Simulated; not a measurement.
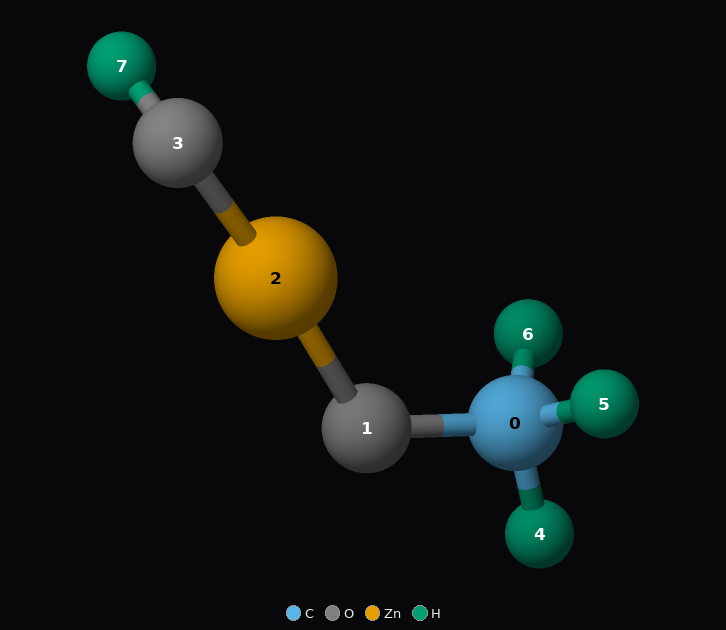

The picture shows the input geometry. Atoms are numbered from 0, in the order of the input.

The calculation was set up as follows.

```yaml
crystal:
  periodic: [false, false, false]
  atoms:
    - {symbol: C, position_ang: [0.096490, 1.311587, -0.819866]}
    - {symbol: O, position_ang: [0.863684, 0.309550, -0.211730]}
    - {symbol: Zn, position_ang: [0.231972, -1.025013, 0.751990]}
    - {symbol: O, position_ang: [-0.258818, -2.331967, 1.833126]}
    - {symbol: H, position_ang: [0.773798, 2.003431, -1.332623]}
    - {symbol: H, position_ang: [-0.487795, 1.899206, -0.098820]}
    - {symbol: H, position_ang: [-0.599934, 0.917320, -1.572508]}
    - {symbol: H, position_ang: [-0.527197, -3.141314, 1.394731]}
basis:
  gaussian: {orbitals: def2-SVP}
hamiltonian: {xc: {name: PBE}, dispersion: d3bj}
md: {timestep: 2 fs, n_steps: 20, ensemble: nvt_nose_hoover, temperature: 300, initial_velocities: maxwell_boltzmann, seed: 887}
```

It was started with:

```sh
dft run in.yaml --threads 4 --pin off --events-out ev --progress --plain --max-ram 10444MiB
```

Result (its end):

```
mean field -53591.74780484 eV, -1969.4604060367 hartree, gradient 2.2e-5 eV, S^2 0.000000; 1 other end points of the search recorded, 0 dependent functions left out
the calculation of the forces begins
reference -53591.74785239 eV, -1969.4604077838 hartree; 28, 28 occupied and 65, 65 virtual orbitals, 1034 factors
md step    20: t =    40.00 fs  T =   108.9 K  F+E_penalty+E_count = -53591.85741028 eV  E_kin = 0.084467 eV  conserved = -53591.78029882 eV  (28 SCF iters, 3 dispersion substeps)
Total energy: -53591.85745782 eV, -1969.4644357093 hartree
Atom 0 at     0.029367     1.270692    -0.729005 Å, force    -0.929935     0.273466    -0.659650 eV/Å
Atom 1 at     0.923534     0.303697    -0.224850 Å, force    -0.310685     0.468289    -0.144953 eV/Å
Atom 2 at     0.249418    -1.042709     0.714194 Å, force    -0.102456    -0.155755     0.160222 eV/Å
Atom 3 at    -0.293512    -2.240997     1.899564 Å, force     0.952515     0.976412     0.660124 eV/Å
Atom 4 at     0.476542     2.288292    -0.683878 Å, force     0.534174    -0.001324    -0.333957 eV/Å
Atom 5 at    -0.922657     1.514949    -0.093264 Å, force     0.693296    -0.898250    -0.837865 eV/Å
Atom 6 at    -0.245837     1.057777    -1.866011 Å, force     0.097963     0.402536     1.776260 eV/Å
Atom 7 at    -0.880224    -2.898279     1.556463 Å, force    -0.934871    -1.065374    -0.620179 eV/Å
Dipole moment:    -0.321227    -0.145319    -0.199716 e Å
```

Self-consistency was reached.

Time and hardware: the run behind this (8 atoms in its input) needed 18 s (wall time) on 4 threads of Arm Neoverse V1. The host was shared, and the program was a development build.
